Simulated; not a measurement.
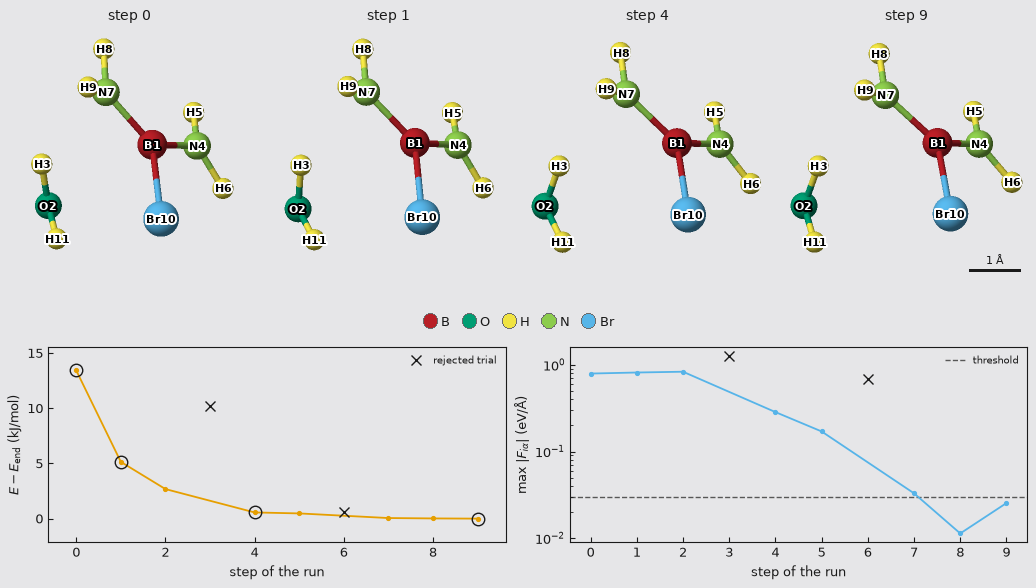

Frames of a relaxation of BN₂H₆OBr, marked on the history of the run. A ball-and-stick model, seen at a tilt.

The run prepares an end point of a later path (reaction) calculation, from a guessed geometry.

The calculation used RKS B3LYP/def2-SVP. Set-up: no spin polarisation; force threshold 0.03 eV/Å; at most 50 steps.

What happens along the run?

Answer. The largest move after the best rigid fit is that of O2, 0.42 Å. By element the largest moves are O 0.42 Å, H 0.40 Å, Br 0.27 Å, B 0.18 Å, N 0.11 Å. Among the contacts that change: B1–Br10 2.024 → 1.970 Å, O2–H11 0.984 → 0.967 Å. The energy falls by 13.4 kJ/mol in 7 accepted moves (9 points after the start). The largest force component goes from 0.79 to 0.025 eV/Å. The line search rejected the trial steps at points 3, 6 of the run. The run took 18 s on 4 threads of Arm Neoverse V2, with other jobs on the host, peak memory 0.3 GiB. From step 0 to 1: O2 moves most (0.20 Å), energy −8.29 kJ/mol. From step 1 to 4: O2 moves most (0.25 Å), energy −4.58 kJ/mol. From step 4 to 9: H11 moves most (0.14 Å), energy −0.56 kJ/mol.

```tsv
step	E − E(0), kJ/mol	largest force component, eV/Å	note
0	0.00	0.7932	
1	-8.29	0.8156	
2	-10.75	0.8329	
3	-3.24	1.2767	rejected
4	-12.87	0.2850	
5	-12.95	0.1704	
6	-12.78	0.6949	rejected
7	-13.37	0.0329	
8	-13.41	0.0113	
9	-13.43	0.0254
```
